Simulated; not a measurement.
# Which metal contacts 1T-PdS2? The Schottky-Mott estimate

If a metal and one layer of 1T-PdS2 lined up by their vacuum levels alone, the barrier for electrons would be the work function less the affinity, and that for holes the ionisation energy less the work function. What does that give for common contact metals?

**Method.** Plane waves with PAW datasets (the program's set soft_2), PBE. Layers: cell and atoms relaxed with a dispersion term, band edges read against the vacuum level. Here the gap is 1.23 eV, the ionisation energy 6.29 eV and the affinity 5.06 eV. Metals: relaxed slabs of 7 layers at the tabulated experimental lattice constant, Fermi-Dirac smearing of 0.1 eV, Ni with spin. Labels allow 0.1 eV either way.

The runs side by side:

| metal | work function (eV) | barrier for electrons (eV) | barrier for holes (eV) | by the rule |
| --- | --- | --- | --- | --- |
| Sc(0001) | 3.59 | −1.47 | 2.70 | no barrier for electrons |
| Al(111) | 4.03 | −1.03 | 2.26 | no barrier for electrons |
| Hf(0001) | 4.33 | −0.73 | 1.96 | no barrier for electrons |
| Ti(0001) | 4.37 | −0.69 | 1.92 | no barrier for electrons |
| Ag(111) | 4.49 | −0.57 | 1.80 | no barrier for electrons |
| Mo(110) | 4.56 | −0.50 | 1.73 | no barrier for electrons |
| Cu(111) | 4.82 | −0.24 | 1.47 | no barrier for electrons |
| W(110) | 4.84 | −0.22 | 1.45 | no barrier for electrons |
| Ru(0001) | 5.01 | −0.05 | 1.28 | at the conduction edge |
| Ni(111) | 5.06 | 0.00 | 1.23 | at the conduction edge |
| Pd(111) | 5.24 | 0.18 | 1.05 | favours electrons |
| Au(111) | 5.27 | 0.21 | 1.02 | favours electrons |
| Pt(111) | 5.71 | 0.65 | 0.58 | mid-gap |

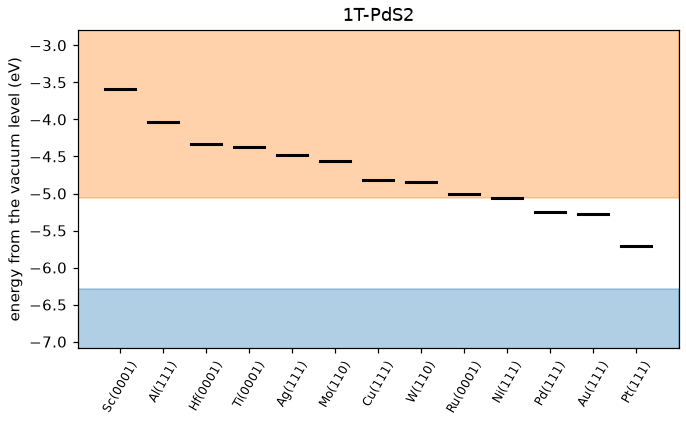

Fermi levels of the metals (black) against the layer's valence band (blue) and conduction band (orange).

What this shows: By the rule the Fermi level lies over the conduction edge for 10, inside the gap for 3 and under the valence edge for 0 of the 13 metals. The middle of the gap lies 5.67 eV under the vacuum level: metals with a smaller work function favour electrons, those with a larger one holes. Worked for Cu(111): 4.82 − 5.06 = −0.24 eV and 6.29 − 4.82 = 1.47 eV, which add up to the gap, 1.23 eV.

**Limits.** This is the limit without any interaction. A real contact lowers the metal's work function by compressing its electron tail, moves charge and can pin the Fermi level, so barriers at bonded contacts depend far less on the metal; van der Waals contacts come nearer to the rule. The layer is built from a prototype, and its stability was not tested. PBE gaps usually lie under quasiparticle gaps, which makes the two barriers together too small, and a missing barrier can be an artefact of that. Spin-orbit coupling is left out. The table is a selection: not every member that was run is listed.

Measured cost of this study's runs, whether or not they are used above, on shared hosts:

| run | level | formula | atoms | k-mesh | cutoff | hardware | runs | wall time |
| --- | --- | --- | --- | --- | --- | --- | --- | --- |
| cell relaxation | PBE-D3(BJ) | PdS2 | 3 | 12×12×1 | 420 eV | 2 threads of Intel Xeon Platinum 8488C (Sapphire Rapids) | 1 | 16 s |
| SCF, bands and DOS | PBE-D3(BJ) | PdS2 | 3 | 18×18×1 | 420 eV | 2 threads of Intel Xeon Platinum 8488C (Sapphire Rapids) | 1 | 8.9 s |
| SCF and bands | PBE-D3(BJ) | PdS2 | 3 | 18×18×1 | 420 eV | 2 threads of Intel Xeon Platinum 8488C (Sapphire Rapids) | 2 | 11 to 14 s each |
| SCF | PBE | Sc | 7 | 14×14×1 | 420 eV to 1350 eV | 2 threads of Intel Xeon 6975P-C (Granite Rapids) | 3 | 40 s to 3.2 min each |
| SCF | LDA | Sc | 7 | 14×14×1 | 420 eV to 1061.2 eV | 2 threads of Intel Xeon 6975P-C (Granite Rapids) | 2 | 42 s to 3.1 min each |
| SCF | PBEsol | Sc | 7 | 14×14×1 | 420 eV | 2 threads of Intel Xeon 6975P-C (Granite Rapids) | 1 | 42 s |
| SCF | RPBE | Sc | 7 | 14×14×1 | 420 eV | 2 threads of Intel Xeon 6975P-C (Granite Rapids) | 1 | 43 s |
| SCF | r2SCAN | Sc | 7 | 14×14×1 | 500 eV | 2 threads of Intel Xeon 6975P-C (Granite Rapids) | 1 | 67 s |
| relaxation of atoms | PBE | Sc | 7 | 14×14×1 | 420 eV | 2 threads of Intel Xeon 6975P-C (Granite Rapids) | 1 | 50 s |
| SCF | PBE | Al | 7 | 16×16×1 | 420 eV to 570 eV | 2 threads of Arm Neoverse V2 | 3 | 8.6 to 12 s each |
| SCF | LDA | Al | 7 | 16×16×1 | 420 eV to 598.7 eV | 2 threads of Arm Neoverse V2 | 2 | 8.1 to 12 s each |
| SCF | PBEsol | Al | 7 | 16×16×1 | 420 eV | 2 threads of Arm Neoverse V2 | 1 | 7.6 s |
| SCF | RPBE | Al | 7 | 16×16×1 | 420 eV | 2 threads of Arm Neoverse V2 | 1 | 7.6 s |
| SCF | r2SCAN | Al | 7 | 16×16×1 | 500 eV | 2 threads of Arm Neoverse V2 | 1 | 16 s |
| relaxation of atoms | PBE | Al | 7 | 16×16×1 | 420 eV | 2 threads of Arm Neoverse V2 | 1 | 13 s |
| SCF | PBE | Hf | 7 | 15×15×1 | 420 eV to 1230 eV | 4 threads of Intel Xeon 6975P-C (Granite Rapids) | 3 | 51 s to 2.9 min each |
| SCF | LDA | Hf | 7 | 15×15×1 | 420 eV to 789.1 eV | 4 threads of Intel Xeon 6975P-C (Granite Rapids) | 2 | 45 to 48 s each |
| SCF | PBEsol | Hf | 7 | 15×15×1 | 420 eV | 4 threads of Intel Xeon 6975P-C (Granite Rapids) | 1 | 49 s |
| SCF | RPBE | Hf | 7 | 15×15×1 | 420 eV | 4 threads of Intel Xeon 6975P-C (Granite Rapids) | 1 | 49 s |
| SCF | r2SCAN | Hf | 7 | 15×15×1 | 500 eV | 4 threads of Intel Xeon 6975P-C (Granite Rapids) | 1 | 85 s |
| relaxation of atoms | PBE | Hf | 7 | 15×15×1 | 420 eV | 4 threads of Intel Xeon 6975P-C (Granite Rapids) | 1 | 2.8 min |
| SCF | PBE, spin-orbit | Hf | 7 | 15×15×1 | 420 eV | 4 threads of Intel Xeon 6975P-C (Granite Rapids) | 1 | 5.3 min |
| SCF | PBE | Ti | 7 | 16×16×1 | 420 eV to 1230 eV | 2 threads of Arm Neoverse N1 | 3 | 63 s to 7.6 min each |
| SCF | LDA | Ti | 7 | 16×16×1 | 420 eV to 1142.9 eV | 2 threads of Arm Neoverse N1 | 2 | 63 s to 6.5 min each |
| SCF | PBEsol | Ti | 7 | 16×16×1 | 420 eV | 2 threads of Arm Neoverse N1 | 1 | 62 s |
| SCF | RPBE | Ti | 7 | 16×16×1 | 420 eV | 2 threads of Arm Neoverse N1 | 1 | 60 s |
| SCF | r2SCAN | Ti | 7 | 16×16×1 | 500 eV | 2 threads of Arm Neoverse N1 | 1 | 2.1 min |
| relaxation of atoms | PBE | Ti | 7 | 16×16×1 | 420 eV | 2 threads of Arm Neoverse N1 | 1 | 3.1 min |
| SCF | PBE | various | 7 | 16×16×1 to 18×18×1 | 420 eV to 1800 eV | 4 threads of Arm Neoverse N1 | 24 | 37 s to 23 min each |
| SCF | LDA | various | 7 | 16×16×1 to 18×18×1 | 420 eV to 1251.7 eV | 4 threads of Arm Neoverse N1 | 16 | 36 s to 5.9 min each |
| SCF | PBEsol | various | 7 | 16×16×1 to 18×18×1 | 420 eV | 4 threads of Arm Neoverse N1 | 8 | 37 s to 1.7 min each |
| SCF | RPBE | various | 7 | 16×16×1 to 18×18×1 | 420 eV | 4 threads of Arm Neoverse N1 | 8 | 36 s to 1.7 min each |
| SCF | r2SCAN | various | 7 | 16×16×1 to 18×18×1 | 500 eV | 4 threads of Arm Neoverse N1 | 8 | 73 s to 3.1 min each |
| relaxation of atoms | PBE | various | 7 | 16×16×1 to 18×18×1 | 420 eV | 4 threads of Arm Neoverse N1 | 8 | 82 s to 4.4 min each |
| SCF | PBE, spin-orbit | various | 7 | 16×16×1 to 17×17×1 | 420 eV | 4 threads of Arm Neoverse N1 | 7 | 4.8 to 13 min each |
| SCF | PBE, spin-polarised | Ni | 7 | 19×19×1 | 420 eV to 1400 eV | 4 threads of Arm Neoverse N1 | 2 | 2.9 to 15 min each |
| SCF | LDA, spin-polarised | Ni | 7 | 19×19×1 | 420 eV to 1333.4 eV | 4 threads of Arm Neoverse N1 | 2 | 3.7 to 14 min each |
| SCF | PBEsol, spin-polarised | Ni | 7 | 19×19×1 | 420 eV | 4 threads of Arm Neoverse N1 | 1 | 2.9 min |
| SCF | RPBE, spin-polarised | Ni | 7 | 19×19×1 | 420 eV | 4 threads of Arm Neoverse N1 | 1 | 2.8 min |
| SCF | r2SCAN, spin-polarised | Ni | 7 | 19×19×1 | 500 eV | 4 threads of Arm Neoverse N1 | 1 | 34 min |
| relaxation of atoms | PBE, spin-polarised | Ni | 7 | 19×19×1 | 420 eV | 4 threads of Arm Neoverse N1 | 1 | 4.9 min |
